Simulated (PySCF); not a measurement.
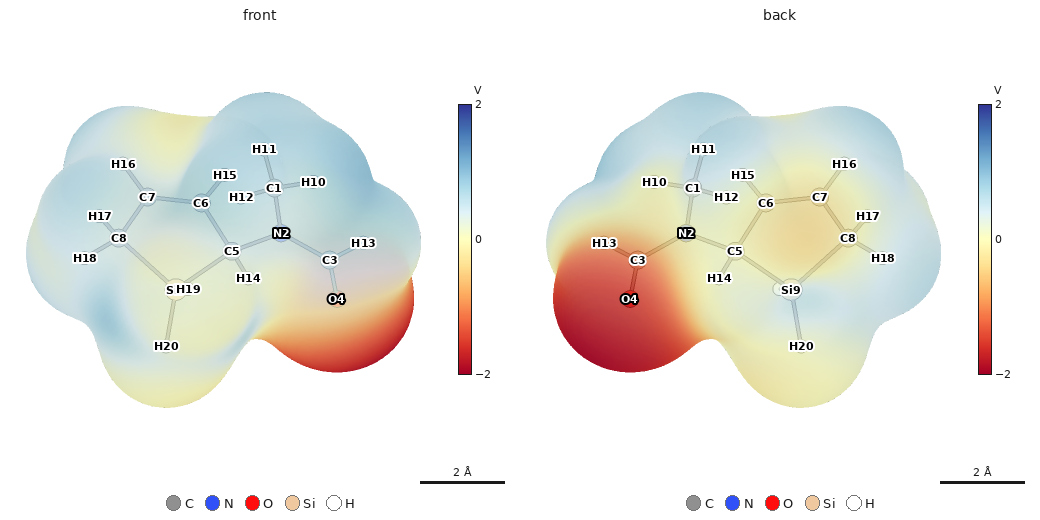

The picture shows: C6H11NOSi. The electrostatic potential painted on the density surface at 0.001 e/bohr³, seen from the front and from behind; red is negative and blue positive.

Geometry: GFN2-xTB.

Method: PBE0/pcSseg-1, SCF density, gas phase, non-relativistic in PySCF 2.14.0.

```xyz
20

C    -1.6623   -0.5567    0.9486
N    -1.3946   -0.1219   -0.3954
C    -2.3641    0.1813   -1.2676
O    -2.1927    0.5771   -2.3988
C    -0.0034    0.0445   -0.7844
C     0.8270   -1.1531   -0.4211
C     1.9234   -0.9724    0.2952
C     2.2923    0.4141    0.7337
Si    0.9166    1.5326    0.0243
H    -2.7351   -0.5356    1.1349
H    -1.2964   -1.5747    1.1046
H    -1.1624    0.0996    1.6650
H    -3.3745    0.0272   -0.8426
H    -0.0329    0.1495   -1.8750
H     0.5031   -2.1242   -0.7676
H     2.5744   -1.7888    0.5741
H     2.3746    0.4488    1.8216
H     3.2814    0.6698    0.3516
H     0.1208    2.1994    1.0597
H     1.3996    2.4941   -0.9637
```

Which sites attract a positive test charge, and which a negative one?

Answer. A positive charge is drawn to the negative regions and a negative charge to the positive ones. The most negative region (about −2.0 V, or −46 kcal/mol for a unit charge) lies over O4, the most positive (about +0.9 V, or +21 kcal/mol for a unit charge) over H10. O4 is a likely acceptor of a hydrogen bond.

What dipole moment does the calculation give?

Answer. Its dipole moment is 4.28 D.

The PBE0/pcSseg-1 NMR shielding run behind this (20 atoms in its input) took 66 s of wall time on one thread of Intel Xeon Platinum 8375C, with a peak memory of 1 GiB. The host was shared with other jobs, which can slow a run.
